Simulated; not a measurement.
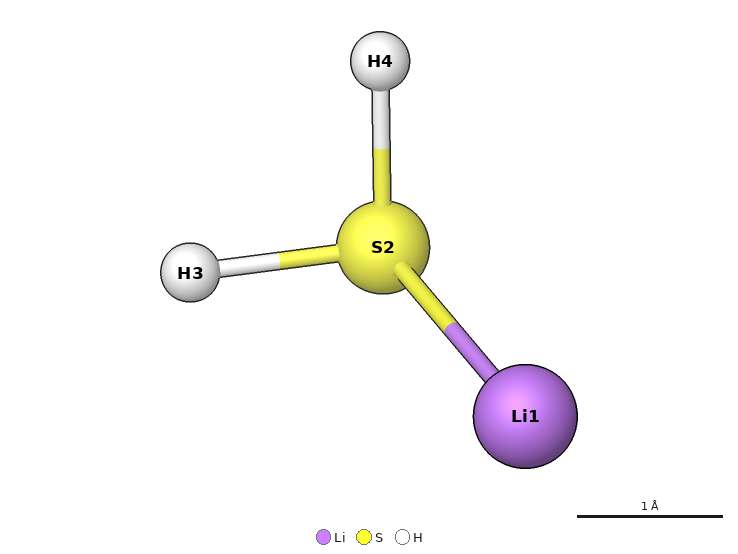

Orthographic view with a scale bar. The species has charge +1 and is a spin singlet. The geometry was computed by an optimisation with PBE-D4/def2-SVP. No frequency run is at hand to confirm it as a minimum.

Give an XYZ file in the frame of the picture: x to the right, y up, z towards the viewer, origin at the mean of the atomic positions.

```xyz
4
H2LiS
Li   1.08  -1.16   1.26
S    0.09   0.01  -0.64
H   -1.24  -0.16  -0.42
H    0.07   1.30  -0.20
```

Run time: the calculation behind this (4 atoms in its input) took 7 s of wall time on 2 threads of Arm Neoverse V1. The host was shared, so the time is rough. The program was a development build.
